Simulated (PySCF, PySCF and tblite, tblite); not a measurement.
**C₆H₉F: a path driven as rotation about a bond, and NMR exchange**

How fast is rotation about a bond in C₆H₉F (`C=C[C@H](F)C1CC1`), and when do the exchanging lines merge?

Computed with tblite 0.8.0 (tight binding) and PySCF 2.14.0 (DFT, with response routines of our own); each step states its level. Atoms count from 0 throughout.

## (1) The starting structure

16 atoms, charge 0, multiplicity 1; geometry from: force field or distance geometry start.

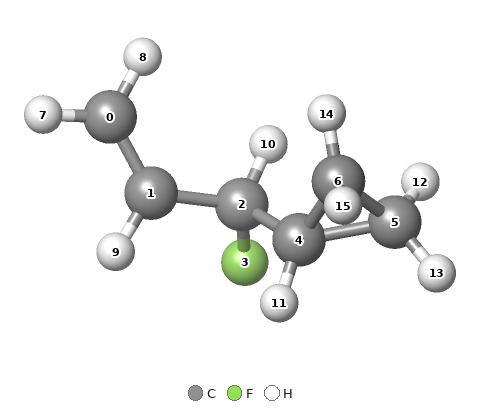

The starting geometry (carbon grey, fluorine green, hydrogen white), atoms numbered.

## (2) GFN2-xTB relaxation, start minimum

The job: settings as JSON, then the geometry in Å.

```
{"job": {"xc": "GFN2-xTB", "basis": "xTB", "kind": "relax"}, "charge": 0, "multiplicity": 1}
C      2.573300    -0.505900     0.272500
C      1.657300     0.481800     0.407900
C      0.432100     0.638500    -0.412300
F      0.398200     1.916900    -0.927500
C     -0.851100     0.452000     0.365900
C     -2.119200     0.010500    -0.339800
C     -1.412500    -0.920900     0.605800
H      3.449700    -0.539900     0.914200
H      2.457100    -1.281800    -0.476600
H      1.819300     1.238400     1.179900
H      0.448400    -0.037100    -1.278700
H     -0.956600     1.194000     1.142800
H     -2.079000    -0.208700    -1.387700
H     -3.044800     0.455900    -0.018000
H     -0.902800    -1.772700     0.191500
H     -1.876900    -1.112000     1.584800
```

Command:

```
$ OMP_NUM_THREADS=1 python ens_run.py task.json out
```

The driver reads the study from task.json and runs its stages one after another.

Standard output:

```text
step      E/eV     max force
  0    -601.56937    2.147
  1    -601.60966    1.576
  2    -601.63144    0.227
  3    -601.63440    0.166
  4    -601.63721    0.119
  5    -601.63885    0.113
  6    -601.64069    0.121
  7    -601.64194    0.099
  8    -601.64308    0.077
  9    -601.64394    0.069
 10    -601.64460    0.054
 11    -601.64513    0.049
 12    -601.64565    0.062
 13    -601.64624    0.071
 14    -601.64690    0.066
 15    -601.64748    0.064
 16    -601.64789    0.044
 17    -601.64817    0.050
 18    -601.64839    0.042
 19    -601.64858    0.044
 20    -601.64877    0.043
 21    -601.64895    0.038
 22    -601.64910    0.040
 23    -601.64921    0.029
 24    -601.64930    0.025
 25    -601.64937    0.024
 26    -601.64945    0.035
 27    -601.64954    0.033
 28    -601.64962    0.027
 29    -601.64970    0.028
 30    -601.64980    0.028
 31    -601.64991    0.033
 32    -601.65001    0.028
 33    -601.65009    0.023
 34    -601.65015    0.023
 35    -601.65022    0.020
 36    -601.65029    0.026
 37    -601.65039    0.027
 38    -601.65048    0.025
 39    -601.65055    0.017
 40    -601.65059    0.016
 41    -601.65062    0.014
 42    -601.65065    0.016
 43    -601.65069    0.017
 44    -601.65074    0.018
 45    -601.65080    0.026
 46    -601.65087    0.030
 47    -601.65096    0.027
 48    -601.65106    0.029
 49    -601.65117    0.026
 50    -601.65125    0.017
 51    -601.65130    0.018
 52    -601.65133    0.018
 53    -601.65138    0.021
 54    -601.65144    0.021
 55    -601.65151    0.020
 56    -601.65158    0.021
 57    -601.65166    0.029
 58    -601.65176    0.037
 59    -601.65192    0.036
 60    -601.65212    0.040
 61    -601.65232    0.046
 62    -601.65248    0.038
 63    -601.65261    0.028
 64    -601.65271    0.023
 65    -601.65278    0.020
 66    -601.65282    0.018
 67    -601.65286    0.017
 68    -601.65289    0.013
 69    -601.65290    0.026
 70    -601.65293    0.010
 71    -601.65294    0.008
 72    -601.65295    0.008
 73    -601.65296    0.007
 74    -601.65296    0.006
 75    -601.65297    0.006
 76    -601.65298    0.005
 77    -601.65298    0.004
 78    -601.65298    0.003
 79    -601.65298    0.002
```

Gain 0.084 eV; displacement 0.12 Å root mean square.

## (3) Relaxed scan, rotation

The job: settings as JSON, then the geometry in Å.

```
{"job": {"xc": "GFN2-xTB", "basis": "xTB", "coordinate": [["t", [1, 2, 4, 5], 0.1111111111111111], ["t", [1, 2, 4, 6], 0.1111111111111111], ["t", [1, 2, 4, 11], 0.1111111111111111], ["t", [3, 2, 4, 5], 0.1111111111111111], ["t", [3, 2, 4, 6], 0.1111111111111111], ["t", [3, 2, 4, 11], 0.1111111111111111], ["t", [10, 2, 4, 5], 0.1111111111111111], ["t", [10, 2, 4, 6], 0.1111111111111111], ["t", [10, 2, 4, 11], 0.1111111111111111]], "kind": "drive"}, "charge": 0, "multiplicity": 1}
C      2.437462    -0.540171     0.332315
C      1.649000     0.515549     0.388617
C      0.423399     0.689383    -0.456989
F      0.404547     1.982603    -0.967821
C     -0.831632     0.470668     0.358737
C     -2.086347    -0.007116    -0.309763
C     -1.319264    -0.927596     0.587141
H      3.292216    -0.645072     0.977635
H      2.258707    -1.347355    -0.359246
H      1.837151     1.325299     1.079477
H      0.442691     0.022448    -1.327905
H     -0.934810     1.181021     1.169627
H     -2.056707    -0.188973    -1.373259
H     -3.029322     0.386747     0.036158
H     -0.763979    -1.735839     0.136046
H     -1.730709    -1.172651     1.553884
```

Standard output:

```text
point  coordinate     E/eV
  0     -1.700     -601.64306
  1     13.200     -601.62095
  2     28.300     -601.59788
  3     43.400     -601.58721
  4     58.600     -601.59616
  5     73.600     -601.61339
  6     88.500     -601.62216
  7    103.300     -601.61414
```

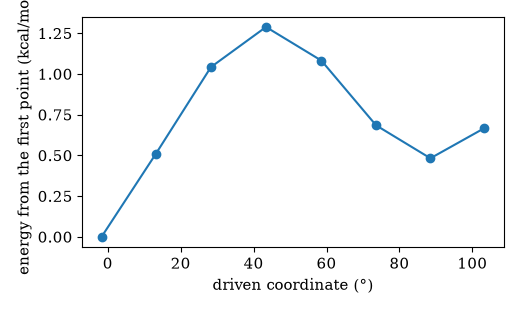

Energy along the scan.

## (4) Nudged elastic band, leg 1

The job: settings as JSON, then the geometry in Å.

```
{"job": {"xc": "GFN2-xTB", "basis": "xTB", "kind": "neb"}, "charge": 0, "multiplicity": 1}
C      2.437462    -0.540171     0.332315
C      1.649000     0.515549     0.388617
C      0.423399     0.689383    -0.456989
F      0.404547     1.982603    -0.967821
C     -0.831632     0.470668     0.358737
C     -2.086347    -0.007116    -0.309763
C     -1.319264    -0.927596     0.587141
H      3.292216    -0.645072     0.977635
H      2.258707    -1.347355    -0.359246
H      1.837151     1.325299     1.079477
H      0.442691     0.022448    -1.327905
H     -0.934810     1.181021     1.169627
H     -2.056707    -0.188973    -1.373259
H     -3.029322     0.386747     0.036158
H     -0.763979    -1.735839     0.136046
H     -1.730709    -1.172651     1.553884
```

Standard output:

```text
image   E - E0 / eV
  0       0.0000
  1       0.0135
  2       0.0412
  3       0.0631
  4       0.0609
  5       0.0411
  6       0.0288
```

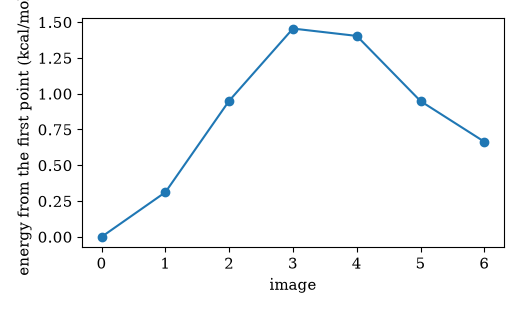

Energy along the band.

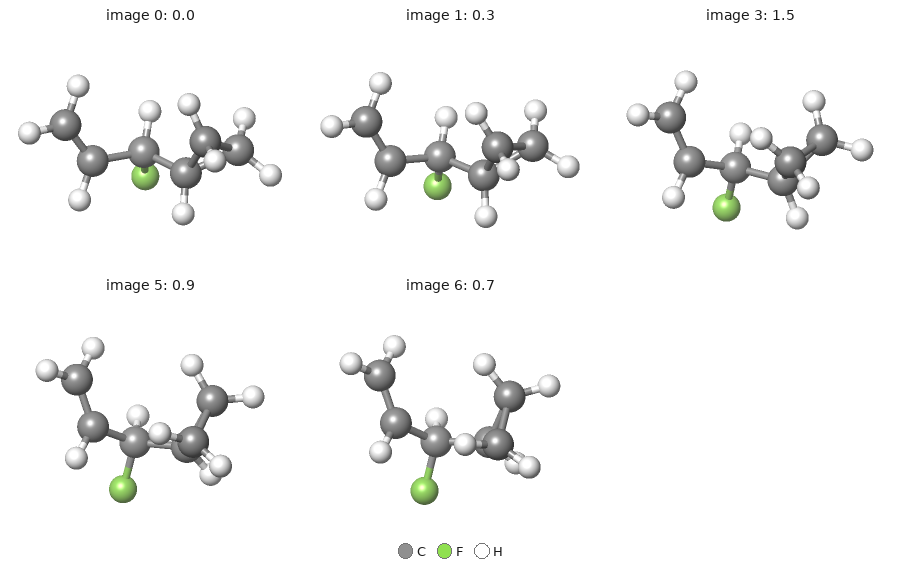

Images along the band, with energies in kcal/mol.

## (5) Saddle search, leg 1

The job: settings as JSON, then the geometry in Å.

```
{"job": {"xc": "GFN2-xTB", "basis": "xTB", "kind": "saddle"}, "charge": 0, "multiplicity": 1}
C      2.179657    -0.749984    -0.124227
C      1.548969     0.336416     0.276484
C      0.424140     0.980616    -0.476343
F      0.581108     2.357916    -0.415404
C     -0.939857     0.644553     0.119208
C     -1.821282    -0.395678    -0.501920
C     -1.189585    -0.651240     0.830568
H      2.959357    -1.201593     0.464724
H      1.937524    -1.238689    -1.054394
H      1.794905     0.821794     1.210389
H      0.467280     0.727580    -1.544278
H     -1.420914     1.526729     0.522984
H     -1.439754    -0.942936    -1.350951
H     -2.883969    -0.212633    -0.547889
H     -0.385545    -1.369616     0.879105
H     -1.812035    -0.633235     1.711942
```

Standard output:

```text
step      E/eV     max force
  0    -601.58988   0.0410
  1    -601.59067   0.0668
  2    -601.58953   0.0763
  3    -601.58979   0.0813
  4    -601.59042   0.0177
  5    -601.58980   0.1202
  6    -601.59047   0.0173
  7    -601.59048   0.0090
  8    -601.59048   0.0022
lowest wavenumbers (cm-1): -53.9 68.1 218.9 248.0 328.0 374.1
```

Point group C1; 1 imaginary mode, 54i cm⁻¹, carried by C5, C6, F3. Steps downhill from it reached both ends.

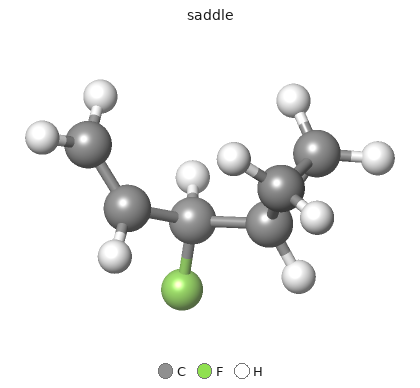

The saddle point.

## (6) Shieldings, start: PBE0/pcSseg-1

The job: settings as JSON, then the geometry in Å.

```
{"job": {"kind": "nmr", "xc": "PBE0", "basis": "pcSseg-1", "pop": false}, "charge": 0, "multiplicity": 1}
C      2.437462    -0.540171     0.332315
C      1.649000     0.515549     0.388617
C      0.423399     0.689383    -0.456989
F      0.404547     1.982603    -0.967821
C     -0.831632     0.470668     0.358737
C     -2.086347    -0.007116    -0.309763
C     -1.319264    -0.927596     0.587141
H      3.292216    -0.645072     0.977635
H      2.258707    -1.347355    -0.359246
H      1.837151     1.325299     1.079477
H      0.442691     0.022448    -1.327905
H     -0.934810     1.181021     1.169627
H     -2.056707    -0.188973    -1.373259
H     -3.029322     0.386747     0.036158
H     -0.763979    -1.735839     0.136046
H     -1.730709    -1.172651     1.553884
```

Standard output:

```text
coarse grid: 13184 points
cycle   1  E = -333.3123824215  dE =  9.128e-01  |g| = 5.441e-01  |ddm| = 3.446e+00
cycle   2  E = -333.2891273613  dE =  2.326e-02  |g| = 7.001e-01  |ddm| = 8.984e-01
cycle   3  E = -333.3715730787  dE = -8.245e-02  |g| = 7.556e-02  |ddm| = 5.171e-01
cycle   4  E = -333.3725561406  dE = -9.831e-04  |g| = 3.240e-02  |ddm| = 8.316e-02
cycle   5  E = -333.3727819370  dE = -2.258e-04  |g| = 8.544e-03  |ddm| = 3.169e-02
cycle   6  E = -333.3727967767  dE = -1.484e-05  |g| = 3.455e-03  |ddm| = 8.377e-03
cycle   7  E = -333.3727996467  dE = -2.870e-06  |g| = 6.677e-04  |ddm| = 2.908e-03
final grid: 127200 points
cycle   8  E = -333.4218351833  dE = -4.259e-05  |g| = 8.675e-03  |ddm| = 3.080e-02
cycle   9  E = -333.4218265342  dE =  8.649e-06  |g| = 1.121e-02  |ddm| = 1.634e-02
cycle  10  E = -333.4218532569  dE = -2.672e-05  |g| = 1.309e-03  |ddm| = 9.103e-03
cycle  11  E = -333.4218535406  dE = -2.837e-07  |g| = 2.048e-04  |ddm| = 1.084e-03
cycle  12  E = -333.4218535456  dE = -5.033e-09  |g| = 1.003e-04  |ddm| = 2.141e-04
cycle  13  E = -333.4218535479  dE = -2.331e-09  |g| = 2.704e-05  |ddm| = 1.023e-04
cycle  14  E = -333.4218535481  dE = -1.643e-10  |g| = 8.318e-06  |ddm| = 2.679e-05
converged SCF energy = -333.4218535481

GIAO shielding tensors (ppm)
atom      isotropic    diamagn.    paramagn.     s11        s22        s33       span
  0 C       65.803     254.713    -188.911    -44.502     76.820    165.089    209.591
  1 C       38.285     257.202    -218.917    -81.036     49.126    146.765    227.801
  2 C       81.823     241.488    -159.664     55.588     75.494    114.389     58.801
  3 F      369.880     473.179    -103.299    356.059    367.967    385.613     29.554
  4 C      166.447     250.903     -84.456    130.496    156.216    212.630     82.134
  5 C      177.867     254.471     -76.604    148.776    175.846    208.980     60.204
  6 C      183.349     252.015     -68.666    155.725    179.981    214.340     58.615
  7 H       26.354      28.553      -2.199     23.735     25.377     29.951      6.216
  8 H       26.419      31.993      -5.574     22.607     25.529     31.123      8.516
  9 H       25.189      31.165      -5.976     22.503     25.016     28.048      5.545
 10 H       27.791      31.930      -4.139     24.948     28.250     30.174      5.226
 11 H       30.656      32.341      -1.684     24.592     28.648     38.729     14.137
 12 H       31.141      31.788      -0.647     25.744     28.179     39.499     13.755
 13 H       30.929      30.496       0.433     25.220     26.448     41.118     15.898
 14 H       31.701      32.272      -0.570     26.360     28.691     40.053     13.692
 15 H       31.255      30.783       0.472     25.765     26.651     41.350     15.585
```

Run time: 35 s. Hardware: 1 thread of Arm Neoverse N1, shared host; peak memory 0.85 GiB.

Key values: HOMO -7.80 eV, LUMO 0.02 eV; dipole 1.94 D.

## (7) Shieldings, saddle of leg 1: PBE0/pcSseg-1

The job: settings as JSON, then the geometry in Å.

```
{"job": {"kind": "nmr", "xc": "PBE0", "basis": "pcSseg-1", "pop": false}, "charge": 0, "multiplicity": 1}
C      2.218868    -0.735558    -0.217796
C      1.519678     0.264522     0.283151
C      0.421744     0.970573    -0.453586
F      0.626251     2.339774    -0.344090
C     -0.962842     0.663225     0.105377
C     -1.789845    -0.438010    -0.482970
C     -1.231840    -0.580348     0.898674
H      2.987679    -1.231096     0.349609
H      2.047070    -1.105469    -1.215777
H      1.697247     0.636211     1.282572
H      0.469517     0.752859    -1.529366
H     -1.477880     1.565891     0.409441
H     -1.348301    -1.033824    -1.267733
H     -2.850699    -0.279804    -0.602057
H     -0.419681    -1.275611     1.046535
H     -1.906967    -0.513335     1.738017
```

Standard output:

```text
coarse grid: 13184 points
cycle   1  E = -333.3059849282  dE =  9.139e-01  |g| = 5.443e-01  |ddm| = 3.454e+00
cycle   2  E = -333.2814936231  dE =  2.449e-02  |g| = 7.026e-01  |ddm| = 8.842e-01
cycle   3  E = -333.3652296755  dE = -8.374e-02  |g| = 7.146e-02  |ddm| = 5.083e-01
cycle   4  E = -333.3660739967  dE = -8.443e-04  |g| = 3.247e-02  |ddm| = 8.006e-02
cycle   5  E = -333.3662995360  dE = -2.255e-04  |g| = 7.871e-03  |ddm| = 3.271e-02
cycle   6  E = -333.3663113121  dE = -1.178e-05  |g| = 3.474e-03  |ddm| = 7.968e-03
cycle   7  E = -333.3663142767  dE = -2.965e-06  |g| = 6.447e-04  |ddm| = 2.886e-03
final grid: 127200 points
cycle   8  E = -333.4164576763  dE = -4.746e-05  |g| = 8.868e-03  |ddm| = 3.805e-02
cycle   9  E = -333.4164488777  dE =  8.799e-06  |g| = 1.131e-02  |ddm| = 1.708e-02
cycle  10  E = -333.4164767173  dE = -2.784e-05  |g| = 1.278e-03  |ddm| = 9.518e-03
cycle  11  E = -333.4164769776  dE = -2.603e-07  |g| = 2.295e-04  |ddm| = 1.103e-03
cycle  12  E = -333.4164769845  dE = -6.947e-09  |g| = 9.022e-05  |ddm| = 2.169e-04
cycle  13  E = -333.4164769863  dE = -1.817e-09  |g| = 2.989e-05  |ddm| = 9.637e-05
cycle  14  E = -333.4164769865  dE = -2.012e-10  |g| = 9.405e-06  |ddm| = 3.164e-05
converged SCF energy = -333.4164769865

GIAO shielding tensors (ppm)
atom      isotropic    diamagn.    paramagn.     s11        s22        s33       span
  0 C       65.161     254.523    -189.363    -46.846     76.781    165.547    212.394
  1 C       38.997     256.698    -217.701    -80.139     46.975    150.156    230.294
  2 C       86.121     242.828    -156.707     60.694     74.120    123.551     62.857
  3 F      361.937     472.800    -110.863    321.421    380.216    384.174     62.753
  4 C      169.954     251.294     -81.340    141.123    145.649    223.089     81.966
  5 C      182.408     253.332     -70.923    154.368    177.768    215.089     60.721
  6 C      180.340     251.683     -71.343    147.751    178.395    214.874     67.124
  7 H       26.371      28.996      -2.625     23.433     25.566     30.115      6.681
  8 H       26.636      31.464      -4.828     22.785     25.606     31.517      8.732
  9 H       25.507      31.680      -6.173     22.764     25.575     28.182      5.418
 10 H       26.755      30.958      -4.203     23.629     27.401     29.235      5.606
 11 H       30.479      31.873      -1.395     23.754     28.400     39.282     15.528
 12 H       31.802      32.163      -0.361     25.867     29.404     40.136     14.270
 13 H       31.027      30.407       0.619     25.215     26.564     41.301     16.087
 14 H       31.349      31.916      -0.567     25.546     29.484     39.018     13.472
 15 H       31.194      30.420       0.774     25.415     26.546     41.620     16.205
```

Run time: 36 s. Hardware: 1 thread of Arm Neoverse N1, shared host; peak memory 0.75 GiB.

Key values: HOMO -7.96 eV, LUMO 0.00 eV; dipole 1.86 D.

## (8) Shieldings, end: PBE0/pcSseg-1

The job: settings as JSON, then the geometry in Å.

```
{"job": {"kind": "nmr", "xc": "PBE0", "basis": "pcSseg-1", "pop": false}, "charge": 0, "multiplicity": 1}
C      2.011597    -0.810979    -0.439443
C      1.468808     0.134651     0.303231
C      0.440301     1.103172    -0.193737
F      0.650624     2.331342     0.422806
C     -0.990837     0.679769     0.085477
C     -1.453477    -0.705214    -0.245925
C     -1.333411    -0.280800     1.184547
H      2.733764    -1.501191    -0.038942
H      1.755774    -0.935107    -1.479294
H      1.743426     0.266221     1.340302
H      0.565696     1.292669    -1.269843
H     -1.685142     1.492482    -0.093725
H     -0.722672    -1.403378    -0.625101
H     -2.437231    -0.826068    -0.672604
H     -0.529207    -0.700905     1.767742
H     -2.235061    -0.103156     1.750171
```

Standard output:

```text
coarse grid: 13184 points
cycle   1  E = -333.3098913221  dE =  9.180e-01  |g| = 5.454e-01  |ddm| = 3.453e+00
cycle   2  E = -333.2846314442  dE =  2.526e-02  |g| = 7.059e-01  |ddm| = 9.297e-01
cycle   3  E = -333.3692044353  dE = -8.457e-02  |g| = 7.029e-02  |ddm| = 5.447e-01
cycle   4  E = -333.3700098694  dE = -8.054e-04  |g| = 3.299e-02  |ddm| = 8.064e-02
cycle   5  E = -333.3702426617  dE = -2.328e-04  |g| = 7.830e-03  |ddm| = 3.463e-02
cycle   6  E = -333.3702541443  dE = -1.148e-05  |g| = 3.525e-03  |ddm| = 8.136e-03
cycle   7  E = -333.3702572092  dE = -3.065e-06  |g| = 6.314e-04  |ddm| = 2.945e-03
final grid: 127200 points
cycle   8  E = -333.4204677700  dE = -5.023e-05  |g| = 9.164e-03  |ddm| = 3.586e-02
cycle   9  E = -333.4204581498  dE =  9.620e-06  |g| = 1.174e-02  |ddm| = 1.808e-02
cycle  10  E = -333.4204879184  dE = -2.977e-05  |g| = 1.302e-03  |ddm| = 1.037e-02
cycle  11  E = -333.4204881873  dE = -2.689e-07  |g| = 2.522e-04  |ddm| = 1.228e-03
cycle  12  E = -333.4204881963  dE = -8.924e-09  |g| = 8.850e-05  |ddm| = 2.344e-04
cycle  13  E = -333.4204881980  dE = -1.709e-09  |g| = 3.253e-05  |ddm| = 9.805e-05
cycle  14  E = -333.4204881982  dE = -2.392e-10  |g| = 8.953e-06  |ddm| = 3.412e-05
converged SCF energy = -333.4204881982

GIAO shielding tensors (ppm)
atom      isotropic    diamagn.    paramagn.     s11        s22        s33       span
  0 C       63.237     255.228    -191.992    -50.929     72.176    168.464    219.393
  1 C       42.129     257.170    -215.041    -74.216     52.070    148.533    222.749
  2 C       88.319     241.329    -153.009     57.611     74.745    132.602     74.991
  3 F      373.716     472.827     -99.111    338.829    377.059    405.261     66.432
  4 C      170.270     251.593     -81.323    137.336    156.206    217.267     79.931
  5 C      185.928     252.520     -66.592    159.291    181.290    217.203     57.913
  6 C      185.608     253.052     -67.445    160.511    181.314    214.998     54.487
  7 H       26.263      29.213      -2.950     23.204     25.509     30.076      6.872
  8 H       26.540      31.628      -5.088     22.251     25.574     31.794      9.543
  9 H       25.646      31.687      -6.041     23.105     25.449     28.384      5.280
 10 H       26.301      30.556      -4.255     22.555     26.797     29.550      6.995
 11 H       30.442      31.538      -1.096     23.841     27.898     39.588     15.747
 12 H       31.796      32.477      -0.681     25.254     30.118     40.015     14.761
 13 H       31.278      30.561       0.717     25.216     26.678     41.941     16.725
 14 H       31.333      32.163      -0.830     24.787     29.913     39.299     14.512
 15 H       31.308      30.404       0.904     25.290     26.576     42.058     16.768
```

It took 36 s on 1 thread of Arm Neoverse N1, shared host; peak memory 0.77 GiB.

In short: HOMO -7.94 eV, LUMO -0.12 eV; dipole 1.89 D.

(Continued in part 2 of 2.)
